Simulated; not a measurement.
# Ionisation energy of 2H-WS₂ under 2H-WSe₂

2H-WS₂ under 2H-WSe₂ between vacuum on both sides (PBE-D3(BJ), 18 × 18 k-points in the plane). The curve is the electrostatic potential energy of an electron, averaged over planes parallel to the surface; zero is the valence edge.

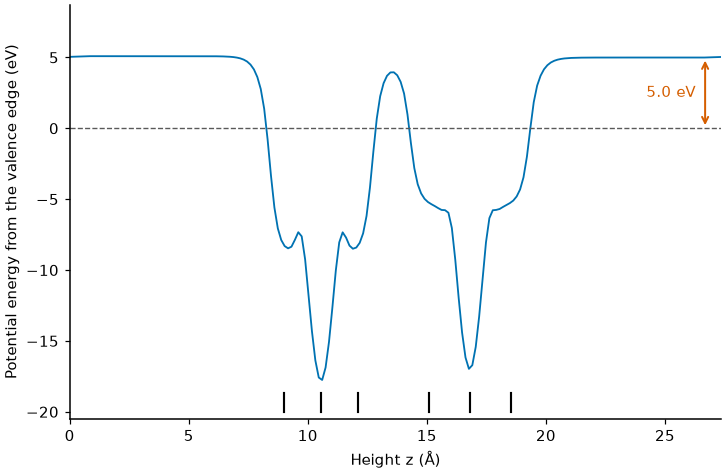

Away from the layers the potential is flat, and its height above the valence edge is the ionisation energy: 5.0 eV on the upper face and 5.1 eV on the lower one. The ticks at the foot mark the six atomic layers, 9.5 Å from the first to the last. Near the atoms the curve depends on how their cores are smoothed; only its flat parts count here. PBE puts the valence edge too high as a rule, so measured ionisation energies tend to be larger. Both sheets share one cell in the plane, so at least one of them is strained.

Values given without a source come from calculations.

The run (SCF, bands and DOS, PBE-D3(BJ), WSeS, 6 atoms, k-mesh 18×18×1, cutoff 420 eV) took 33 s on 4 threads of Intel Xeon at 2.50GHz (Skylake/Cascade Lake), shared host.
